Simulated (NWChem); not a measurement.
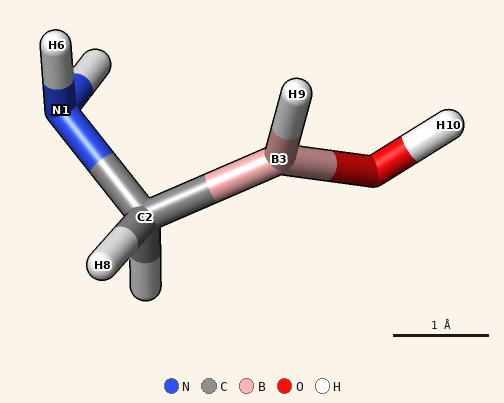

**Figure 1.** The structure (stick view, seen on its broad side; atoms are numbered from 1 in the order of the input). Bond lengths as drawn: B–C 1.57 Å, B–H 1.21 Å, B–O 1.36 Å, C–H 1.09 Å, C–N 1.48 Å, H–N 1.01 Å and H–O 0.96 Å.

Energy and gradient calculation, with input and output: CH6BNO

CH6BNO, computed with HF/STO-3G, RHF (NWChem 7.3.0).

The geometry comes from this level: PBE0-D4/def2-TZVP.

## The program's output
```
Northwest Computational Chemistry Package (NWChem) 7.3.0
             --------------------------------------------------------

           Job information
           ---------------

    nwchem branch   = 7.3.0
    use scalapack   = T
    input           = sp.nw
    prefix          = sp.
    data base       = ./sp.db
    status          = startup
    nproc           =        1

           Memory information
           ------------------

    heap     =     28835836 doubles =      220.0 Mbytes
    stack    =    115343361 doubles =      880.0 Mbytes
    global   =    144179200 doubles =     1100.0 Mbytes (distinct from heap & stack)
    total    =    288358397 doubles =     2200.0 Mbytes
    verify   = yes
    hardfail = no

           Directory information
           ---------------------

  0 permanent = .
  0 scratch   = .

                                NWChem Input Module
                                -------------------

 Scaling coordinates for geometry "geometry" by  1.889725989
 (inverse scale =  0.529177249)

                             Geometry "geometry" -> ""
                             -------------------------

 Output coordinates in angstroms (scale by  1.889725989 to convert to a.u.)

  No.       Tag          Charge          X              Y              Z
 ---- ---------------- ---------- -------------- -------------- --------------
    1 N                    7.0000    -1.41400000    -0.25000000    -0.62380000
    2 C                    6.0000    -0.26970000    -0.84010000     0.10820000
    3 B                    5.0000     0.69300000     0.33760000     0.48430000
    4 O                    8.0000     1.83540000     0.51760000    -0.22610000
    5 H                    1.0000    -1.09050000     0.23430000    -1.45320000
    6 H                    1.0000    -1.88860000     0.43700000    -0.04890000
    7 H                    1.0000     0.19910000    -1.58720000    -0.53810000
    8 H                    1.0000    -0.66600000    -1.37500000     0.97550000
    9 H                    1.0000     0.37830000     1.15410000     1.31670000
   10 H                    1.0000     2.30620000     1.32070000     0.00830000

      Atomic Mass
      -----------

      N                 14.003070
      C                 12.000000
      B                 11.009310
      O                 15.994910
      H                  1.007825

 Effective nuclear repulsion energy (a.u.)     113.7116606180

            Nuclear Dipole moment (a.u.)
            ----------------------------
        X                 Y               Z
 ---------------- ---------------- ----------------
    11.0936364160    -1.4700178465    -5.3751366019

            XYZ format geometry
            -------------------
    10
 geometry
 N                    -1.41400000    -0.25000000    -0.62380000
 C                    -0.26970000    -0.84010000     0.10820000
 B                     0.69300000     0.33760000     0.48430000
 O                     1.83540000     0.51760000    -0.22610000
 H                    -1.09050000     0.23430000    -1.45320000
 H                    -1.88860000     0.43700000    -0.04890000
 H                     0.19910000    -1.58720000    -0.53810000
 H                    -0.66600000    -1.37500000     0.97550000
 H                     0.37830000     1.15410000     1.31670000
 H                     2.30620000     1.32070000     0.00830000

 ==============================================================================
                                internuclear distances
 ------------------------------------------------------------------------------
       center one      |      center two      | atomic units |  angstroms
 ------------------------------------------------------------------------------
    2 C                |   1 N                |     2.79875  |     1.48103
    3 B                |   2 C                |     2.96104  |     1.56691
    4 O                |   3 B                |     2.56484  |     1.35726
    5 H                |   1 N                |     1.91516  |     1.01346
    6 H                |   1 N                |     1.91574  |     1.01377
    7 H                |   2 C                |     2.06632  |     1.09345
    8 H                |   2 C                |     2.06610  |     1.09333
    9 H                |   3 B                |     2.28227  |     1.20772
   10 H                |   4 O                |     1.81410  |     0.95998
 ------------------------------------------------------------------------------
                         number of included internuclear distances:          9
 ==============================================================================

 ==============================================================================
                                 internuclear angles
 ------------------------------------------------------------------------------
        center 1       |       center 2       |       center 3       |  degrees
 ------------------------------------------------------------------------------
    2 C                |   1 N                |   5 H                |   110.38
    2 C                |   1 N                |   6 H                |   110.58
    5 H                |   1 N                |   6 H                |   106.84
    1 N                |   2 C                |   3 B                |   107.09
    1 N                |   2 C                |   7 H                |   108.14
    1 N                |   2 C                |   8 H                |   107.88
    3 B                |   2 C                |   7 H                |   113.08
    3 B                |   2 C                |   8 H                |   113.58
    7 H                |   2 C                |   8 H                |   106.86
    2 C                |   3 B                |   4 O                |   119.42
    2 C                |   3 B                |   9 H                |   120.90
    4 O                |   3 B                |   9 H                |   119.37
    3 B                |   4 O                |  10 H                |   113.32
 ------------------------------------------------------------------------------
                            number of included internuclear angles:         13
 ==============================================================================

 Summary of "ao basis" -> "" (spherical)
 ------------------------------------------------------------------------------
       Tag                 Description            Shells   Functions and Types
 ---------------- ------------------------------  ------  ---------------------
 *                           STO-3G                   on all atoms

                      Basis "ao basis" -> "ao basis" (spherical)
                      -----
  [basis functions not shown]

 Summary of "ao basis" -> "ao basis" (spherical)
 ------------------------------------------------------------------------------
       Tag                 Description            Shells   Functions and Types
 ---------------- ------------------------------  ------  ---------------------
 N                           STO-3G                  3        5   2s1p
 C                           STO-3G                  3        5   2s1p
 B                           STO-3G                  3        5   2s1p
 O                           STO-3G                  3        5   2s1p
 H                           STO-3G                  1        1   1s

                                 NWChem SCF Module
                                 -----------------

  ao basis        = "ao basis"
  functions       =    26
  atoms           =    10
  closed shells   =    16
  open shells     =     0
  charge          =   0.00
  wavefunction    = RHF
  input vectors   = atomic
  output vectors  = ./sp.movecs
  use symmetry    = F
  symmetry adapt  = F

 Summary of "ao basis" -> "ao basis" (spherical)
 ------------------------------------------------------------------------------
       Tag                 Description            Shells   Functions and Types
 ---------------- ------------------------------  ------  ---------------------
 N                           STO-3G                  3        5   2s1p
 C                           STO-3G                  3        5   2s1p
 B                           STO-3G                  3        5   2s1p
 O                           STO-3G                  3        5   2s1p
 H                           STO-3G                  1        1   1s

 Forming initial guess at       0.0s

      Superposition of Atomic Density Guess
      -------------------------------------

 Sum of atomic energies:        -191.52951524

      Non-variational initial energy
      ------------------------------

 Total energy =    -192.228937
 1-e energy   =    -489.153383
 2-e energy   =     183.212785
 HOMO         =      -0.111146
 LUMO         =       0.266829

 Starting SCF solution at       0.1s

 ----------------------------------------------
         Quadratically convergent ROHF

 Convergence threshold     :          1.000E-08
 Maximum no. of iterations :           80
 Final Fock-matrix accuracy:          1.000E-10
 ----------------------------------------------

              iter       energy          gnorm     gmax       time
             ----- ------------------- --------- --------- --------
                 1     -192.8129276003  8.25D-01  2.61D-01      0.1
                 2     -192.8716081844  2.75D-01  1.04D-01      0.2
                 3     -192.8766460467  1.39D-01  4.83D-02      0.3
                 4     -192.8782328985  4.90D-03  1.67D-03      0.4
                 5     -192.8782356965  2.16D-05  6.03D-06      0.7
                 6     -192.8782356966  7.18D-10  1.93D-10      1.2

       Final RHF  results
       ------------------

         Total SCF energy =   -192.878235696574
      One-electron energy =   -489.592722599665
      Two-electron energy =    183.002826285048
 Nuclear repulsion energy =    113.711660618043

        Time for solution =      1.1s

             Final eigenvalues
             -----------------

              1
    1  -20.2992
    2  -15.3008
    3  -11.0285
    4   -7.4178
    5   -1.3075
    6   -1.1113
    7   -0.8446
    8   -0.6755
    9   -0.6182
   10   -0.5768
   11   -0.5093
   12   -0.5035
   13   -0.4673
   14   -0.4366
   15   -0.4032
   16   -0.2933
   17    0.3005
   18    0.5666
   19    0.6244
   20    0.6608
   21    0.7085
   22    0.7194
   23    0.7610
   24    0.7714
   25    0.8134
   26    0.9339

 center of mass
 --------------
 x =   0.42183175 y =  -0.04482921 z =  -0.17468770

 moments of inertia (a.u.)
 ------------------
         129.476594752044        -102.766000925514         -41.873998631334
        -102.766000925514         391.014766513094          -5.636707021695
         -41.873998631334          -5.636707021695         423.261183759119

  Mulliken analysis of the total density
  --------------------------------------

    Atom       Charge   Shell Charges
 -----------   ------   -------------------------------------------------------
    1 N    7     7.40   2.00  1.57  3.83
    2 C    6     6.14   1.99  1.19  2.96
    3 B    5     4.64   1.99  0.89  1.76
    4 O    8     8.36   2.00  1.80  4.56
    5 H    1     0.85   0.85
    6 H    1     0.85   0.85
    7 H    1     0.94   0.94
    8 H    1     0.94   0.94
    9 H    1     1.10   1.10
   10 H    1     0.78   0.78

       Multipole analysis of the density wrt the origin
       ------------------------------------------------

     L   x y z        total         open         nuclear
     -   - - -        -----         ----         -------
     0   0 0 0      0.000000      0.000000     32.000000

     1   1 0 0      0.566995      0.000000     11.093636
     1   0 1 0      0.858896      0.000000     -1.470018
     1   0 0 1      0.296056      0.000000     -5.375137

     2   2 0 0    -18.030309      0.000000    194.565358
     2   1 1 0      0.019708      0.000000     55.726704
     2   1 0 1      0.187082      0.000000     20.694349
     2   0 2 0    -16.133887      0.000000     53.984295
     2   0 1 1     -1.217782      0.000000      3.960280
     2   0 0 2    -17.387028      0.000000     33.799880

                              NWChem Gradients Module
                              -----------------------

  wavefunction    =   RHF

                         RHF ENERGY GRADIENTS

    atom               coordinates                        gradient
                 x          y          z           x          y          z
   1 N      -2.672073  -0.472431  -1.178811    0.019777   0.026057   0.007618
   2 C      -0.509659  -1.587559   0.204468   -0.004144   0.012152  -0.003488
   3 B       1.309580   0.637971   0.915194   -0.026886  -0.031994  -0.012588
   4 O       3.468403   0.978122  -0.427267    0.033205   0.031530  -0.000805
   5 H      -2.060746   0.442763  -2.746150   -0.008209  -0.010266   0.013001
   6 H      -3.568937   0.825810  -0.092408    0.004564  -0.013428  -0.011226
   7 H       0.376244  -2.999373  -1.016862    0.001681  -0.003824  -0.001517
   8 H      -1.258558  -2.598373   1.843428   -0.001677  -0.003698   0.001972
   9 H       0.714883   2.180933   2.488202   -0.005428   0.018516   0.017117
  10 H       4.358086   2.495761   0.015685   -0.012884  -0.025046  -0.010083

                 ----------------------------------------
                 |  Time  |  1-e(secs)   |  2-e(secs)   |
                 ----------------------------------------
                 |  CPU   |       0.00   |       0.32   |
                 ----------------------------------------
                 |  WALL  |       0.00   |       0.32   |
                 ----------------------------------------

 Task  times  cpu:        1.5s     wall:        1.5s
 Total times  cpu:        1.5s     wall:        1.5s
```

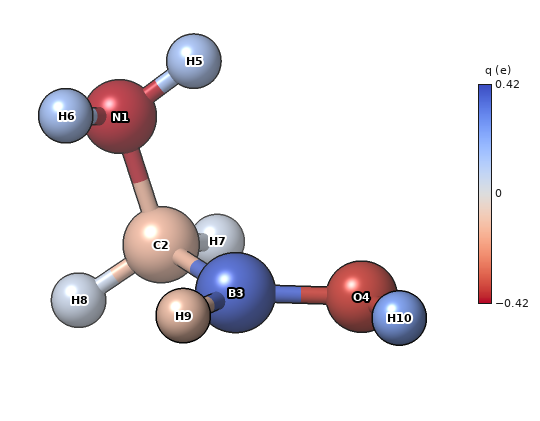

**Figure 2.** Mulliken charges, as the colour of each atom (ball-and-stick view, seen at a tilt; atoms are numbered from 1 in the order of the input). By element: N −0.40, C −0.14, B +0.36, O −0.36 and H −0.10 to +0.22 e.

This output came from the following input.

## Input file
```
start sp
memory stack 880 mb heap 220 mb global 1100 mb
charge 0

geometry noautosym nocenter noautoz
  N       -1.414000      -0.250000      -0.623800
  C       -0.269700      -0.840100       0.108200
  B        0.693000       0.337600       0.484300
  O        1.835400       0.517600      -0.226100
  H       -1.090500       0.234300      -1.453200
  H       -1.888600       0.437000      -0.048900
  H        0.199100      -1.587200      -0.538100
  H       -0.666000      -1.375000       0.975500
  H        0.378300       1.154100       1.316700
  H        2.306200       1.320700       0.008300
end

basis "ao basis" spherical bse
  * library STO-3G
end

scf
  thresh 1e-08
  maxiter 80
  noprint "final vectors analysis"
end

task scf gradient
```

Run as:
```bash
nwchem sp.nw > sp.out
```

## Key numbers

```tsv
quantity	value
outcome	converged
total energy	−192.878236 hartree
basis functions	26
largest force	2.355 eV/Å
dipole moment	2.72 D
hardware	1 thread of Intel Xeon (Sapphire Rapids), 16 GiB of memory available, shared host
wall time	2 s
peak memory	0.1 GiB
```
